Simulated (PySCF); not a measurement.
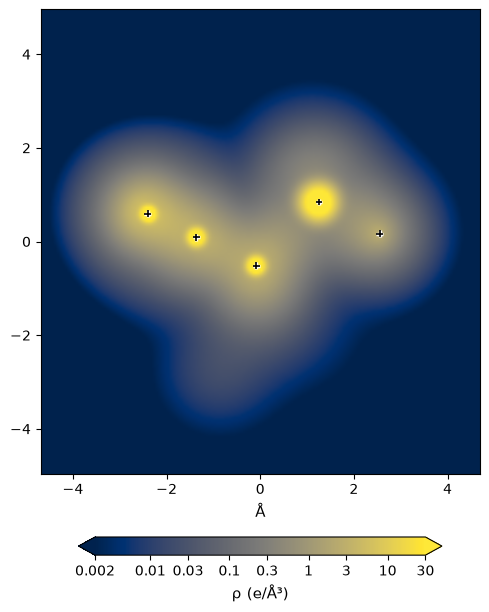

The total electron density on a plane through atoms (crosses mark nuclei in the plane).

Level of theory: PBE0/pcSseg-1, SCF density, gas phase, non-relativistic in PySCF.

Candidates:
A. C₂H₉ClOSi₃
B. C₂H₈N₂Si₂ (SMILES N#C[C@H]([SiH3])[SiH2]N)
C. C₄H₁₃B₂NO₂

Which system is this?

Answer. Candidate B: C₂H₈N₂Si₂ on the plane of atoms C3, Si4 and H9, which holds N, C, Si and H. C–N (1.15 Å): the density is about 3.5 e/Å³ at the midpoint. C–C (1.42 Å): ρ at the midpoint is about 1.9 e/Å³.

Timing: 3 timed runs behind this (PBE0/pcSseg-1 NMR shielding; inputs of 14 to 22 atoms) took 44 to 95 s of wall time each, on one thread of Arm Neoverse N1. The hosts were shared with other jobs, which can slow a run.
